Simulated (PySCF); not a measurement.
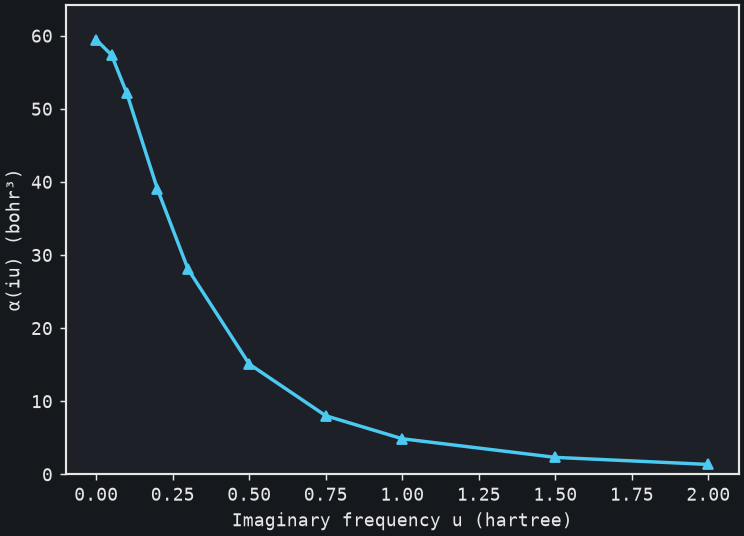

Dipole polarisability at imaginary frequency of Si⁻ ([Ne] 3s² 3p³). Coupled response at the HF level; PySCF, ANO-RCC-VTZP, spin-free X2C-1e, unrestricted single determinants, no spin-orbit coupling.

> Describe the response.

The static dipole polarisability is 59.4 bohr³; α(iu) falls to half of it near u = 0.28 hartree. The Casimir–Polder integral gives C₆ = 748 hartree bohr⁶ for two such species.

Note: basis without added diffuse functions.
